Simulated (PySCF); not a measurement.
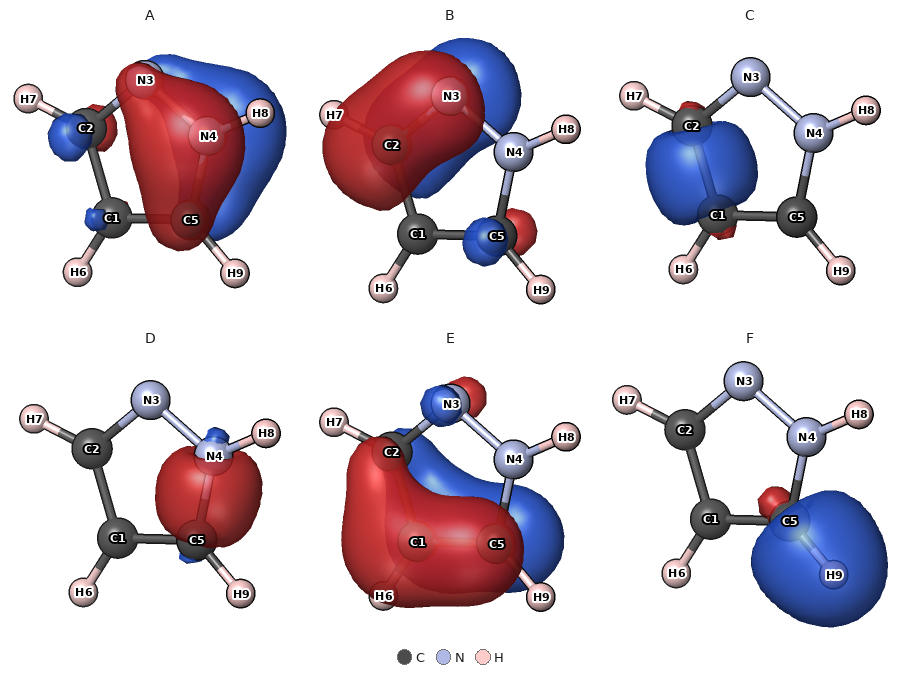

C3H4N2, SMILES `c1cn[nH]c1`. Pipek–Mezey orbitals, occupied; each surface holds about 80 % of the orbital's density. Energies are diagonal elements of the Fock matrix.

PySCF calculation, LDA (SVWN)/6-31G*, gas phase; geometry: GFN2-xTB. No frequency check shows the geometry to be a minimum.

Name the orbitals, with their atomic make-up and energies.

By panel:
- A: p-type lone pair on N4, partly delocalised onto C5, N3 and C2 (N4 76 %, C5 12 %, N3 6 %; −8.5 eV)
- B: π bond N3–C2 (N3 52 %, C2 41 %, C5 5 %; −7.5 eV)
- C: σ bond C1–C2 (C1 50 %, C2 49 %; −14.0 eV)
- D: σ bond N4–C5 (N4 58 %, C5 42 %; −18.0 eV)
- E: delocalised π orbital mainly over C1, C5 and C2 (C1 51 %, C5 38 %, C2 8 %; −6.9 eV)
- F: σ bond C5–H9 (C5 57 %, H9 43 %; −12.9 eV)

Run time: 3.2 s on 1 thread of AMD EPYC 9R45 96-Core Processor (Zen 5) (shared host), peak memory 0.23 GiB.
